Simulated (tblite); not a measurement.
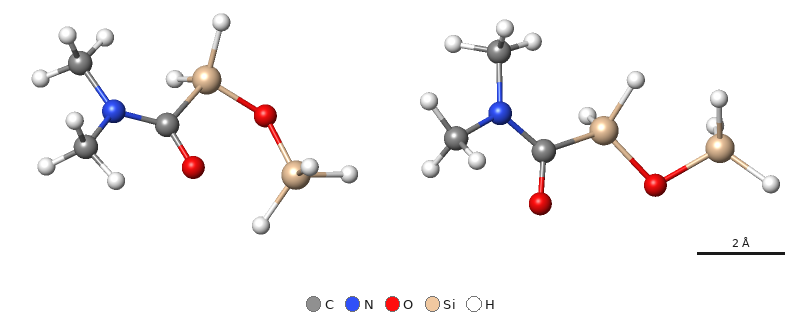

Two geometries of C₃H₁₁NO₂Si₂, drawn at one scale. One is the start of a relaxation, the other its converged end. A ball-and-stick model, seen at a tilt.

All numbers below come from tblite 0.8.0, GFN2-xTB geometry optimisation, gas phase. 

### Which geometry has the lower energy?

The left one is the relaxed one. An H atom moves most after the best rigid fit: 2.71 Å. By element the largest moves are H 2.71 Å, O 1.66 Å, Si 1.22 Å, C 0.81 Å, N 0.33 Å. Near-neighbour distances that change, for instance: O–Si 1.736 → 1.600 Å, C–Si 1.809 → 1.921 Å, O–Si 1.741 → 1.651 Å, C–N 1.416 → 1.346 Å. Among the angles between lasting bonds that change: Si–O–Si 104.3° → 138.0°, C–Si–O 112.8° → 102.3°, H–Si–H 106.6° → 114.3°. Groups turn about O–Si by about 150°, O–Si by about 105°, C–N by about 50°. Over 236 geometry steps the energy falls by 1.689 eV. The run took 3.3 s on 1 thread of Arm Neoverse N1, on a shared host.
